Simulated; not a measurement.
# Na2HCl3: what a guessed cell relaxes into, part 2 of 3

The task: take a trial cell of Na2HCl3 to zero force and stress.

DFT PBE, scalar-relativistic, plane waves, PAW.

### Step 3. Relaxation on the finer mesh

input.yaml

```yaml
crystal:
  lattice:
    - [4.66382847, 0.0, 0.0]
    - [0.0, 4.66382847, 0.0]
    - [0.0, 0.0, 6.59564948]
  atoms:
    - { symbol: Na, position: [0.5, 0.0, 0.75] }
    - { symbol: Na, position: [0.0, 0.5, 0.25] }
    - { symbol: H, position: [0.0, 0.0, 0.0] }
    - { symbol: Cl, position: [0.5, 0.5, 0.5] }
    - { symbol: Cl, position: [0.0, 0.0, 0.5] }
    - { symbol: Cl, position: [0.5, 0.5, 0.0] }
basis:
  ecutwfc: 420
kpoints:
  mp_grid: { grid: [8, 8, 6] }
hamiltonian:
  xc: pbe
scf:
  occupations: { method: gaussian, width: 0.1 }
output:
  forces: true
  stress: true
  eigenvalues: true
relax:
  adjacent_minimum: "off"
  f_tol: 0.01
  max_steps: 80
  cell: { stress_tol: 0.05 }
```

The run is started by

```console
$ dft run input.yaml --threads 1 --pin off --max-ram 2560MiB --backend cpu --events-out ev --progress --plain --runs-dir out
```

Log:

```text
Warning: RAYON_NUM_THREADS=1 ignored (pool sized by the plan → 1); use --threads N
Engine: dft, x86_64-unknown-linux-gnu
Pseudopotentials: kind: paw
Pseudopotential: Na, paw, valence charge 9, recommended cutoff 420 eV (normal), Na.paw
Pseudopotential: H, paw, valence charge 1, recommended cutoff 420 eV (normal), H.paw
Pseudopotential: Cl, paw, valence charge 7, recommended cutoff 420 eV (normal), Cl.paw
Functional definition: PBE
  parameter kappa = 0.804
  parameter beta = 0.06672455060314922
  exchange = pbe_x(kappa = kappa, mu = beta*pi^2/3)
  correlation = pbe_c(beta = beta)
Crystal: 6 atoms, lattice volume = 143.464 Å³
Basis set: ecut = 420 eV, 2799 PW (Γ), exchange–correlation on 64×64×90 points (8 copies of the dense FFT grid, shifted against one another)
Bands: 26, of which v1, the nominal top of the filled ones, is band 20 counted from 1 (19 counted from 0)
Symmetry: 8 space group operations
Space group: P-4m2 (ITA 115), of the structure as read, at distance tolerance 5.2e-5 Å
k-points: 60 of 384 (time reversal used)
Non-local potential: Na, projectors of the file, l = 0: 3, l = 1: 2, l = 2: 1
Non-local potential: H, projectors of the file, l = 0: 2, l = 1: 1
Non-local potential: Cl, projectors of the file, l = 0: 2, l = 1: 2, l = 2: 2
PAW form: soft (Blöchl's): semilocal exchange-correlation on the pseudo side does not see the compensation charge
PAW one-centre angular grid: Na, 110 points (default); XC on 64 Gauss nodes
PAW one-centre angular grid: H, 110 points (default); XC on 64 Gauss nodes
PAW one-centre angular grid: Cl, 110 points (default); XC on 64 Gauss nodes
Initial density: superposition of atomic densities (neutral atoms: chi_scale 0, normalization atom), corrected by the library's trained network
Initial wavefunctions: pseudopotential atomic-orbital guess
Functional: x = pbe(κ = 0.804, μ = 0.2195149727645171), c = pbe(β = 0.06672455060314922)
SCF iter   1: F=—  HF=-6230.528981 eV  |F-HF|=—  |Δ(HF+E_count)|=         —  Δρ=1.53e-2  dr2=1.04e0  ethr=1.77e-3  ⟨swp⟩=6.2  Hψ=6561  notcnv=0  defer=32
preconditioner: auto → LDOS  [metal: Δε(μ)=0.006 eV  Ē_g=11.036 eV  σ=0.100 eV  W_gap=0.03  n_scr=28 (ndim 8)  ℏωp=15.2 eV  f_vac=0.095  D(μ)=7.79/eV (n_scr^D=66)  β→1.0]
SCF iter   2: F=—  HF=-6230.471711 eV  |F-HF|=—  |Δ(HF+E_count)|=   5.73e-2  Δρ=6.53e-3  dr2=5.19e-2  ethr=1.77e-3  ⟨swp⟩=2.0  Hψ=2295  notcnv=0  defer=61
SCF iter   3: F=—  HF=-6230.469426 eV  |F-HF|=—  |Δ(HF+E_count)|=   2.29e-3  Δρ=2.64e-3  dr2=3.11e-2  ethr=1.30e-4  ⟨swp⟩=2.0  Hψ=2306  notcnv=0  defer=61
SCF iter   4: F=—  HF=-6230.467166 eV  |F-HF|=—  |Δ(HF+E_count)|=   2.26e-3  Δρ=1.83e-3  dr2=1.17e-2  ethr=7.78e-5  ⟨swp⟩=1.0  Hψ=1499  notcnv=0  defer=61
SCF iter   5: F=—  HF=-6230.465683 eV  |F-HF|=—  |Δ(HF+E_count)|=   1.48e-3  Δρ=1.41e-3  dr2=5.29e-3  ethr=2.92e-5  ⟨swp⟩=1.0  Hψ=1499  notcnv=0  defer=61
SCF iter   6: F=—  HF=-6230.464616 eV  |F-HF|=—  |Δ(HF+E_count)|=   1.07e-3  Δρ=5.78e-4  dr2=9.36e-4  ethr=1.32e-5  ⟨swp⟩=1.1  Hψ=1505  notcnv=0  defer=61
SCF iter   7: F=—  HF=-6230.464557 eV  |F-HF|=—  |Δ(HF+E_count)|=   5.92e-5  Δρ=1.77e-4  dr2=8.00e-5  ethr=2.34e-6  ⟨swp⟩=1.2  Hψ=1536  notcnv=0  defer=61
SCF iter   8: F=—  HF=-6230.464598 eV  |F-HF|=—  |Δ(HF+E_count)|=   4.18e-5  Δρ=6.64e-5  dr2=5.01e-6  ethr=2.00e-7  ⟨swp⟩=2.1  Hψ=2418  notcnv=0  defer=58
SCF iter   9: F=—  HF=-6230.464598 eV  |F-HF|=—  |Δ(HF+E_count)|=   3.56e-7  Δρ=1.69e-5  dr2=3.99e-7  ethr=1.25e-8  ⟨swp⟩=2.0  Hψ=2551  notcnv=0  defer=58
SCF iter  10: F=—  HF=-6230.464598 eV  |F-HF|=—  |Δ(HF+E_count)|=   2.95e-7  Δρ=1.09e-5  dr2=2.26e-7  ethr=2.50e-10  ⟨swp⟩=9.5  Hψ=6548  notcnv=0
SCF iter  11: F=-6230.464598 eV  HF=-6230.464598 eV  |F-HF|=5.37e-8  |Δ(HF+E_count)|=   7.25e-8  Δρ=5.33e-6  dr2=7.73e-8  ethr=2.50e-10  ⟨swp⟩=3.2  Hψ=5181  notcnv=0
SCF 1 converged in 11 iterations: F = -6230.464598 eV  dr2 = 7.73e-8
relax step   1: F+E_penalty+E_count = -6230.46459835 eV  Δ(F+E_penalty+E_count) = +0.000e0 eV  max|allowed force component| = 6.032e-2 eV/Å  Δτ_max = 0.0000 Å  P = -0.471 GPa  Ω = 143.464 Å³  (11 SCF iters, dr2 threshold 1.00e-7 eV, accepted)
Crystal: 6 atoms, lattice volume = 141.548 Å³
Basis set: ecut = 420 eV, 2759 PW (Γ), exchange–correlation on 64×64×90 points (8 copies of the dense FFT grid, shifted against one another)
Initial density: handed on by an earlier stage of this run
Initial wavefunctions: those handed on with the density
iter 1 solved again at ethr=3.93e-5 eV; its pass at ethr=3.10e-3 eV (dr2=1.57e-2 eV) is discarded
SCF iter   1: F=—  HF=-6230.475740 eV  |F-HF|=—  |Δ(HF+E_count)|=         —  Δρ=2.94e-3  dr2=1.57e-2  ethr=3.93e-5  ⟨swp⟩=1.8  Hψ=8261  notcnv=0
preconditioner: auto → LDOS  [metal: Δε(μ)=0.000 eV  Ē_g=11.136 eV  σ=0.100 eV  W_gap=0.00  n_scr=28 (ndim 8)  ℏωp=15.3 eV  f_vac=0.096  D(μ)=9.06/eV (n_scr^D=98)  β→1.0]
SCF iter   2: F=—  HF=-6230.474141 eV  |F-HF|=—  |Δ(HF+E_count)|=   1.60e-3  Δρ=1.59e-3  dr2=2.01e-3  ethr=3.93e-5  ⟨swp⟩=2.2  Hψ=2622  notcnv=0
SCF iter   3: F=—  HF=-6230.473686 eV  |F-HF|=—  |Δ(HF+E_count)|=   4.54e-4  Δρ=5.69e-4  dr2=9.15e-4  ethr=5.03e-6  ⟨swp⟩=2.5  Hψ=2768  notcnv=0
SCF iter   4: F=—  HF=-6230.473660 eV  |F-HF|=—  |Δ(HF+E_count)|=   2.60e-5  Δρ=3.59e-4  dr2=3.96e-4  ethr=2.29e-6  ⟨swp⟩=1.0  Hψ=1560  notcnv=0
SCF iter   5: F=—  HF=-6230.473670 eV  |F-HF|=—  |Δ(HF+E_count)|=   9.99e-6  Δρ=1.03e-4  dr2=2.92e-5  ethr=9.89e-7  ⟨swp⟩=1.0  Hψ=1560  notcnv=0
SCF iter   6: F=—  HF=-6230.473667 eV  |F-HF|=—  |Δ(HF+E_count)|=   2.97e-6  Δρ=4.75e-5  dr2=7.60e-6  ethr=7.30e-8  ⟨swp⟩=1.0  Hψ=1560  notcnv=0
SCF iter   7: F=—  HF=-6230.473667 eV  |F-HF|=—  |Δ(HF+E_count)|=   7.28e-7  Δρ=3.28e-5  dr2=3.53e-6  ethr=1.90e-8  ⟨swp⟩=1.0  Hψ=1560  notcnv=0
SCF iter   8: F=—  HF=-6230.473666 eV  |F-HF|=—  |Δ(HF+E_count)|=   6.31e-7  Δρ=2.15e-5  dr2=1.12e-6  ethr=8.83e-9  ⟨swp⟩=1.0  Hψ=1560  notcnv=0
SCF iter   9: F=-6230.473666 eV  HF=-6230.473666 eV  |F-HF|=1.04e-7  |Δ(HF+E_count)|=   1.80e-7  Δρ=9.13e-6  dr2=1.84e-7  ethr=1.50e-9  ⟨swp⟩=4.1  Hψ=4856  notcnv=0
SCF 2 converged in 9 iterations: F = -6230.473666 eV  dr2 = 1.84e-7
relax step   2: F+E_penalty+E_count = -6230.47366573 eV  Δ(F+E_penalty+E_count) = -9.067e-3 eV  max|allowed force component| = 1.817e-2 eV/Å  Δτ_max = 0.0123 Å  P = -0.210 GPa  Ω = 141.548 Å³  energy of the carried Pulay correction = +1.585e-4 eV  (9 SCF iters, dr2 threshold 6.00e-7 eV, accepted)
Crystal: 6 atoms, lattice volume = 132.617 Å³
Basis set: ecut = 420 eV, 2615 PW (Γ), exchange–correlation on 64×64×90 points (8 copies of the dense FFT grid, shifted against one another)
iter 1 solved again at ethr=5.74e-4 eV; its pass at ethr=3.10e-3 eV (dr2=2.30e-1 eV) is discarded
SCF iter   1: F=—  HF=-6230.605240 eV  |F-HF|=—  |Δ(HF+E_count)|=         —  Δρ=1.09e-2  dr2=2.27e-1  ethr=5.74e-4  ⟨swp⟩=1.8  Hψ=9320  notcnv=0
preconditioner: auto → LDOS  [metal: Δε(μ)=0.010 eV  Ē_g=11.341 eV  σ=0.100 eV  W_gap=0.06  n_scr=28 (ndim 8)  ℏωp=15.8 eV  f_vac=0.081  D(μ)=6.12/eV (n_scr^D=50)  β→1.0]
SCF iter   2: F=—  HF=-6230.572137 eV  |F-HF|=—  |Δ(HF+E_count)|=   3.31e-2  Δρ=3.16e-3  dr2=1.57e-2  ethr=5.69e-4  ⟨swp⟩=3.0  Hψ=2986  notcnv=0
SCF iter   3: F=—  HF=-6230.570775 eV  |F-HF|=—  |Δ(HF+E_count)|=   1.36e-3  Δρ=1.77e-3  dr2=2.91e-3  ethr=3.91e-5  ⟨swp⟩=2.0  Hψ=2521  notcnv=0  defer=1
SCF iter   4: F=—  HF=-6230.569546 eV  |F-HF|=—  |Δ(HF+E_count)|=   1.23e-3  Δρ=5.81e-4  dr2=9.10e-4  ethr=7.27e-6  ⟨swp⟩=2.0  Hψ=1990  notcnv=0  defer=4
SCF iter   5: F=—  HF=-6230.569488 eV  |F-HF|=—  |Δ(HF+E_count)|=   5.81e-5  Δρ=3.99e-4  dr2=4.68e-4  ethr=2.27e-6  ⟨swp⟩=1.0  Hψ=1510  notcnv=0  defer=4
SCF iter   6: F=—  HF=-6230.569355 eV  |F-HF|=—  |Δ(HF+E_count)|=   1.33e-4  Δρ=9.69e-5  dr2=2.25e-5  ethr=1.17e-6  ⟨swp⟩=2.1  Hψ=1898  notcnv=0  defer=4
SCF iter   7: F=—  HF=-6230.569357 eV  |F-HF|=—  |Δ(HF+E_count)|=   1.90e-6  Δρ=3.81e-5  dr2=3.02e-6  ethr=5.64e-8  ⟨swp⟩=2.1  Hψ=2005  notcnv=0  defer=4
SCF iter   8: F=-6230.569357 eV  HF=-6230.569357 eV  |F-HF|=9.63e-8  |Δ(HF+E_count)|=   6.00e-7  Δρ=1.21e-5  dr2=2.61e-7  ethr=1.50e-9  ⟨swp⟩=7.7  Hψ=6891  notcnv=0
SCF 3 converged in 8 iterations: F = -6230.569357 eV  dr2 = 2.61e-7
relax step   3: F+E_penalty+E_count = -6230.56935716 eV  Δ(F+E_penalty+E_count) = -9.569e-2 eV  max|allowed force component| = 2.331e-1 eV/Å  Δτ_max = 0.0439 Å  P = +1.129 GPa  Ω = 132.617 Å³  energy of the carried Pulay correction = +9.263e-4 eV  (8 SCF iters, dr2 threshold 6.00e-7 eV, accepted)
[... from here on, the SCF cycles and remarks between the steps are left out ...]
relax step   4: F+E_penalty+E_count = -6230.63597855 eV  Δ(F+E_penalty+E_count) = -6.662e-2 eV  max|allowed force component| = 2.657e-1 eV/Å  Δτ_max = 0.0255 Å  P = +1.806 GPa  Ω = 128.172 Å³  energy of the carried Pulay correction = +1.327e-3 eV  (8 SCF iters, dr2 threshold 6.00e-7 eV, accepted)
relax step   5: F+E_penalty+E_count = -6230.69842398 eV  Δ(F+E_penalty+E_count) = -6.245e-2 eV  max|allowed force component| = 6.634e-2 eV/Å  Δτ_max = 0.0557 Å  P = +0.512 GPa  Ω = 133.471 Å³  energy of the carried Pulay correction = +8.508e-4 eV  (9 SCF iters, dr2 threshold 6.00e-7 eV, accepted)
relax step   6: F+E_penalty+E_count = -6230.68400504 eV  Δ(F+E_penalty+E_count) = +1.442e-2 eV  max|allowed force component| = 1.319e-1 eV/Å  Δτ_max = 0.0691 Å  P = -0.404 GPa  Ω = 140.958 Å³  energy of the carried Pulay correction = +2.077e-4 eV  (10 SCF iters, dr2 threshold 6.00e-7 eV, rejected (line search))
relax step   7: F+E_penalty+E_count = -6230.70548115 eV  Δ(F+E_penalty+E_count) = -7.057e-3 eV  max|allowed force component| = 1.249e-2 eV/Å  Δτ_max = 0.0186 Å  P = +0.128 GPa  Ω = 135.382 Å³  energy of the carried Pulay correction = +6.833e-4 eV  (13 SCF iters, accepted)
relax step   8: F+E_penalty+E_count = -6230.70603378 eV  Δ(F+E_penalty+E_count) = -5.526e-4 eV  max|allowed force component| = 6.799e-4 eV/Å  Δτ_max = 0.0044 Å  P = -0.001 GPa  Ω = 136.096 Å³  energy of the carried Pulay correction = +6.213e-4 eV  (8 SCF iters, dr2 threshold 1.50e-7 eV, accepted)
relax step   9: F+E_penalty+E_count = -6230.70823665 eV  Δ(F+E_penalty+E_count) = -2.203e-3 eV  max|allowed force component| = 6.506e-4 eV/Å  Δτ_max = 0.0000 Å  P = +0.038 GPa  Ω = 136.096 Å³  stress off target by 1.35e-1 GPa  SCF on the basis re-selected at this cell (its energy is not comparable with the rows above)  (8 SCF iters)
relax step  10: F+E_penalty+E_count = -6230.70845947 eV  Δ(F+E_penalty+E_count) = -2.228e-4 eV  max|allowed force component| = 8.308e-4 eV/Å  Δτ_max = 0.0010 Å  P = +0.006 GPa  Ω = 136.323 Å³  energy of the carried Pulay correction = -1.752e-5 eV  (7 SCF iters, dr2 threshold 4.53e-8 eV, accepted)
Basis set: ecut = 420 eV, 2649 PW (Γ), exchange–correlation on 60×60×108 points (8 copies of the dense FFT grid, shifted against one another)
iter 1 solved again at ethr=6.98e-7 eV; its pass at ethr=3.10e-3 eV (dr2=2.79e-4 eV) is discarded
SCF iter   1: F=—  HF=-6230.708242 eV  |F-HF|=—  |Δ(HF+E_count)|=         —  Δρ=5.55e-5  dr2=9.93e-8  ethr=6.98e-7  ⟨swp⟩=3.2  Hψ=10576  notcnv=0
eigensolver tolerance schedule: the retry pair's looser diagonalisation over-reported the residual by 2811.66 of it (diagonalisation noise at 1.73 of the residual, at the tolerance the schedule requests for it); recorded, not acted on — ethr = c·dr2/N_el stays at c = 1.0e-1
preconditioner: auto → LDOS  [metal: Δε(μ)=0.009 eV  Ē_g=11.221 eV  σ=0.100 eV  W_gap=0.05  n_scr=20 (ndim 8)  ℏωp=15.6 eV  f_vac=0.103  D(μ)=6.42/eV (n_scr^D=54)  β→1.0]
SCF iter   2: F=—  HF=-6230.708478 eV  |F-HF|=—  |Δ(HF+E_count)|=   2.36e-4  Δρ=2.82e-6  dr2=1.57e-8  ethr=2.48e-10  ⟨swp⟩=2.3  Hψ=2825  notcnv=0
SCF iter   3: F=—  HF=-6230.708478 eV  |F-HF|=—  |Δ(HF+E_count)|=   6.40e-9  Δρ=1.38e-6  dr2=3.15e-9  ethr=3.92e-11  ⟨swp⟩=2.3  Hψ=2484  notcnv=0
SCF iter   4: F=—  HF=-6230.708478 eV  |F-HF|=—  |Δ(HF+E_count)|=  2.52e-10  Δρ=1.01e-6  dr2=2.05e-9  ethr=7.88e-12  ⟨swp⟩=2.0  Hψ=2040  notcnv=0
SCF iter   5: F=—  HF=-6230.708478 eV  |F-HF|=—  |Δ(HF+E_count)|=  3.00e-10  Δρ=6.29e-7  dr2=9.11e-10  ethr=5.13e-12  ⟨swp⟩=2.0  Hψ=2416  notcnv=0
SCF iter   6: F=—  HF=-6230.708478 eV  |F-HF|=—  |Δ(HF+E_count)|=  8.91e-11  Δρ=2.48e-7  dr2=1.10e-10  ethr=2.28e-12  ⟨swp⟩=1.7  Hψ=1607  notcnv=0
SCF iter   7: F=-6230.708478 eV  HF=-6230.708478 eV  |F-HF|=2.55e-11  |Δ(HF+E_count)|=  2.00e-11  Δρ=1.45e-7  dr2=4.69e-11  ethr=1.00e-12  ⟨swp⟩=4.2  Hψ=4866  notcnv=0
SCF 11 converged in 7 iterations: F = -6230.708478 eV  dr2 = 4.69e-11
relax step  11: F+E_penalty+E_count = -6230.70847784 eV  Δ(F+E_penalty+E_count) = -1.837e-5 eV  max|allowed force component| = 7.700e-4 eV/Å  Δτ_max = 0.0000 Å  P = +0.006 GPa  Ω = 136.323 Å³  stress off target by 1.63e-2 GPa  SCF on the basis re-selected at this cell (its energy is not comparable with the rows above)  (7 SCF iters)
basis re-selected at this cell: Δ(F+E_penalty+E_count) = -1.837e-5 eV, ΔP = +0.000 GPa vs the last step (what re-selecting the basis moved, of the pressure what is left beyond the Pulay correction that the steps carried, after the strain that the cell walked since its last selection, with what the two solves' SCF thresholds leave and, on support functions, any second-order correction that the steps lacked; it is no measure of the basis error at this ecutwfc). The dense FFT grid was sized anew with the basis: this SCF ran on 30×30×54 points, the steps before it on 30×30×50, so part of this shift can come from that change (see relax.cell in the input reference). This SCF's stress stands 1.63e-2 GPa from its target on what of the cell is left free (relax.cell.stress_tol is 5.00e-2 GPa) and its largest allowed force component is 7.70e-4 eV/Å (relax.f_tol is 1.00e-2 eV/Å): within both
SCF converged after 7 iterations
Free energy (F): -6230.708478 eV
Harris-Foulkes:  -6230.708478 eV  (|F-HF|=2.55e-11)
Internal energy: -6230.676379 eV  (E = F + TS)
E sigma→0 (E₀):  -6230.692429 eV
Entropy (-TS):   -0.032099 eV (-5.350 meV/atom)
Fermi energy:    1.084719 eV
--- Per-component energies (eV) ---
  E_band       = -539.411427
  E_kinetic    = 734.217096
  E_local      = -3644.371241  (includes V_loc(G=0)·N_el)
  E_nonlocal   = 316.974487
  E_hartree    = 1299.222922
  E_xc         = -405.984567
  E_vxc        = -474.651527  (∫ρ·V_xc dr)
  E_paw        = -2503.925620  (= ΣΔE_a)
  E_vpaw       = -70.025478  (= ΣTr[D̂ρ^β])
  E_aug_tail   = -0.000703  (compensation charges beyond the density's cutoff)
  E_ewald      = -2026.808754
  E_smearing   = -0.032099  (= −TS)
  E_closure    = -0.000000  (closes the sum)
  Σ components = -6230.708478   (vs F -6230.708478, Δ=0.00e0)
--- Forces (eV/Å), atoms counted from 1 ---
  atom   1  Na    -0.00000000     0.00000000     0.00076996
  atom   2  Na    -0.00000000     0.00000000    -0.00076996
  atom   3  H     -0.00000000     0.00000000     0.00000000
  atom   4  Cl     0.00000000    -0.00000000    -0.00000000
  atom   5  Cl     0.00000000    -0.00000000    -0.00000000
  atom   6  Cl     0.00000000    -0.00000000     0.00000000
  max |Σ_I F_I| component: 4.06e-18 eV/Å
--- Stress (GPa, compression-positive) ---
        0.000863       0.000000      -0.000000
        0.000000       0.000863       0.000000
       -0.000000       0.000000       0.016269
  P = ⅓ Tr σ = 0.0060 GPa (0.060 kbar)
--- Band table (eV; the first three rows and the last of 60) ---
  k-point 0: bands = ["-49.0654", "-49.0653", "-20.9998", "-20.9998", "-20.9808", "-20.9734", "-20.9734", "-20.9710", "-13.4155", "-12.5841", "-11.8617", "-2.1287", "-1.9409", "-1.9409", "-0.7130", "-0.5807", "-0.5807", "0.0682", "0.1317", "1.0664", "1.0664", "6.6914", "7.9534", "8.2978", "9.7285", "9.9301"]
  k-point 1: bands = ["-49.0654", "-49.0653", "-20.9998", "-20.9998", "-20.9802", "-20.9734", "-20.9734", "-20.9716", "-13.4137", "-12.5861", "-11.8625", "-2.0728", "-1.9402", "-1.9402", "-0.7844", "-0.5820", "-0.5820", "-0.0023", "0.2002", "1.0663", "1.0663", "6.6849", "7.9769", "8.3490", "9.6620", "10.0047"]
  k-point 2: bands = ["-49.0654", "-49.0653", "-20.9998", "-20.9998", "-20.9784", "-20.9734", "-20.9734", "-20.9734", "-13.4100", "-12.5901", "-11.8641", "-1.9403", "-1.9389", "-1.9389", "-0.9309", "-0.5848", "-0.5848", "-0.1366", "0.3169", "1.0661", "1.0661", "6.6329", "8.0286", "8.5454", "9.5286", "10.1869"]
  k-point 59: bands = ["-49.0652", "-49.0652", "-21.0062", "-21.0045", "-20.9821", "-20.9808", "-20.9717", "-20.9717", "-12.6533", "-12.5514", "-12.4818", "-2.8428", "-2.8428", "-1.1589", "-1.1589", "-1.0030", "-0.7743", "-0.7676", "0.4736", "1.5331", "1.5331", "8.1128", "8.1128", "8.3577", "9.3158", "9.3158"]
--- Relaxed structure (9 steps of the walk, 8 accepted, 2 SCFs on fresh bases) ---
  F+E_penalty+E_count = -6230.70847784 eV   max|allowed force component| = 7.700e-4 eV/Å   (the final SCF, on the basis selected at the relaxed cell)
  cell:  # Å, volume = 136.3234 Å³
    - [4.265131798805037, -1.372646814589284e-33, -5.477182504308413e-33]
    - [-1.372646814589284e-33, 4.265131798805037, 0.0]
    - [-7.745905787226964e-33, 0.0, 7.493858649987613]
  atoms:
    - { symbol: Na, position: [0.49999999999999994, 4.425193827005896e-67, 0.7571225703860788] }
    - { symbol: Na, position: [-4.0155127172034405e-34, 0.49999999999999994, 0.24287742961392106] }
    - { symbol: H, position: [-3.7057998991652528e-34, 1.5830687835113238e-133, -3.2944368572595385e-83] }
    - { symbol: Cl, position: [0.49999999999999994, 0.49999999999999994, 0.49999999999999994] }
    - { symbol: Cl, position: [2.4884564615984886e-34, -3.2944368572595385e-83, 0.49999999999999994] }
    - { symbol: Cl, position: [0.49999999999999994, 0.49999999999999994, 0.0] }
```

Wall time 5.3 min (1 thread of Intel Xeon at 2.70GHz, shared host); peak memory 0.49 GiB.

The steps of the relaxation:

| step | E - E(step 1) (eV/cell) | largest force component (eV/Å) | pressure (GPa) | volume (Å³) |
| --- | --- | --- | --- | --- |
| 1 | 0.0000 | 0.0603 | -0.47 | 143.46 |
| 2 | -0.0091 | 0.0182 | -0.21 | 141.55 |
| 3 | -0.1048 | 0.2331 | 1.13 | 132.62 |
| 4 | -0.1714 | 0.2657 | 1.81 | 128.17 |
| 5 | -0.2338 | 0.0663 | 0.51 | 133.47 |
| 6 | -0.2194 | 0.1319 | -0.40 | 140.96 |
| 7 | -0.2409 | 0.0125 | 0.13 | 135.38 |
| 8 | -0.2414 | 0.0007 | 0.00 | 136.10 |
| 9 | -0.2436 | 0.0007 | 0.04 | 136.10 |
| 10 | -0.2439 | 0.0008 | 0.01 | 136.32 |
| 11 | -0.2439 | 0.0008 | 0.01 | 136.32 |

Step 1 is the start. Steps 9, 11 each repeat the geometry before them on a plane-wave basis chosen anew, so the energy can jump there without any move. Step 6 was tried and not accepted.

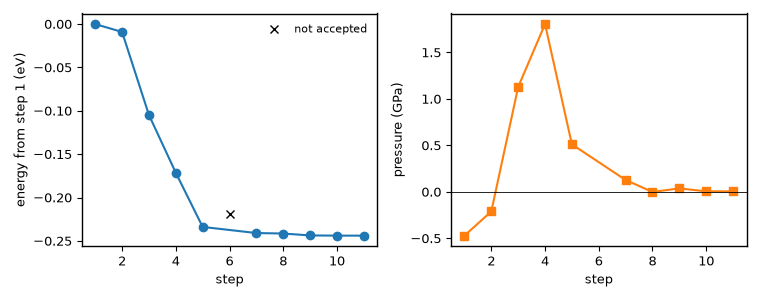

Energy and pressure along the relaxation.

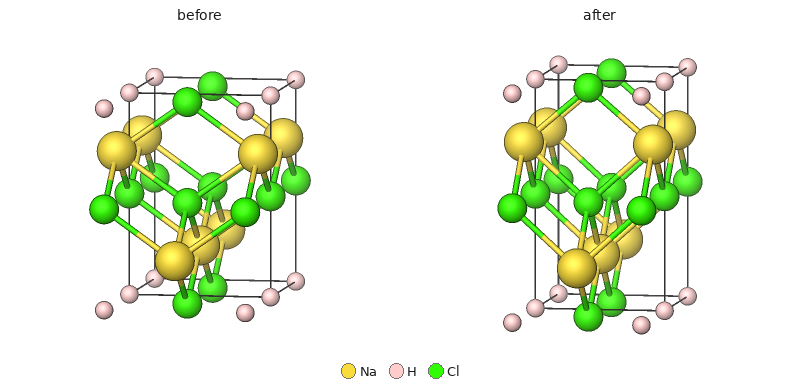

Before and after, at one scale.

|  | before | after | change |
| --- | --- | --- | --- |
| a (Å) | 4.664 | 4.265 | -8.5 % |
| b (Å) | 4.664 | 4.265 | -8.5 % |
| c (Å) | 6.596 | 7.494 | +13.6 % |
| volume (Å³/atom) | 23.91 | 22.72 | -5.0 % |
| shortest distance (Å) | 2.856 | 2.804 | -1.8 % |
| space group (0.01 Å) | P-4m2 | P-4m2 | same |

Forces and stress were held to the start's 8 operations: a distortion of lower symmetry was not tested.

[end of part 2 of 3]
